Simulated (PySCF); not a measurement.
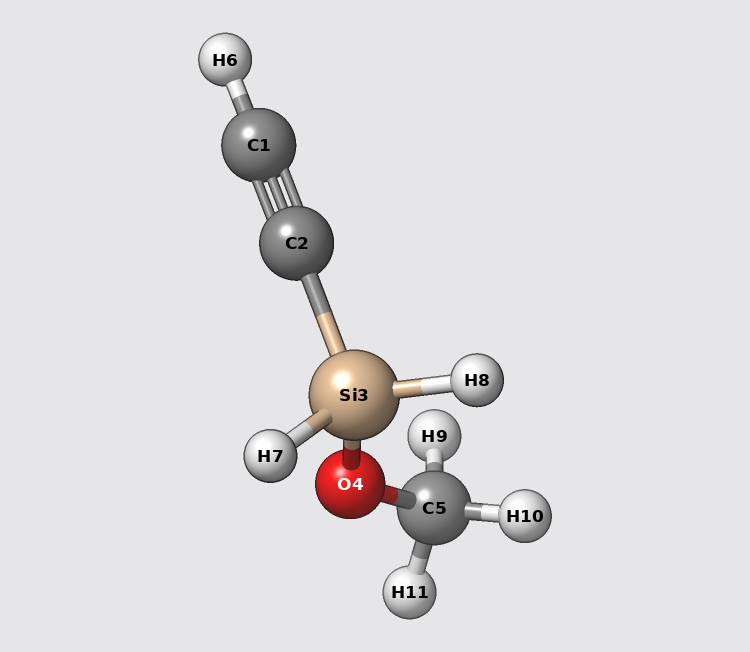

Geometry: a distorted geometry made from a computed GFN2-xTB structure, not a minimum. Method: B3LYP/pcJ-1 indirect spin-spin coupling, non-relativistic, gas phase (PySCF 2.14.0). Isotopes: 13C, 1H, 17O, 29Si.

Give the spin–spin coupling constants of these pairs, with the number of bonds between them: C2/Si3, Si3/O4, Si3/H7, Si3/H8, C1/Si3, Si3/C5, Si3/H10, Si3/H11, Si3/H6.

```csv
pair,bonds apart,J (Hz)
"C2, Si3",1,−96.6
"Si3, O4",1,−25.5
"Si3, H7",1,−274.6
"Si3, H8",1,−240.3
"C1, Si3",2,−21.3
"Si3, C5",2,2.8
"Si3, H10",3,−3.7
"Si3, H11",3,−15.0
"Si3, H6",3,−4.6
```

Cost: the B3LYP/pcJ-1 indirect spin-spin coupling run behind this (11 atoms in its input) took 20 s on one thread (processor not recorded).
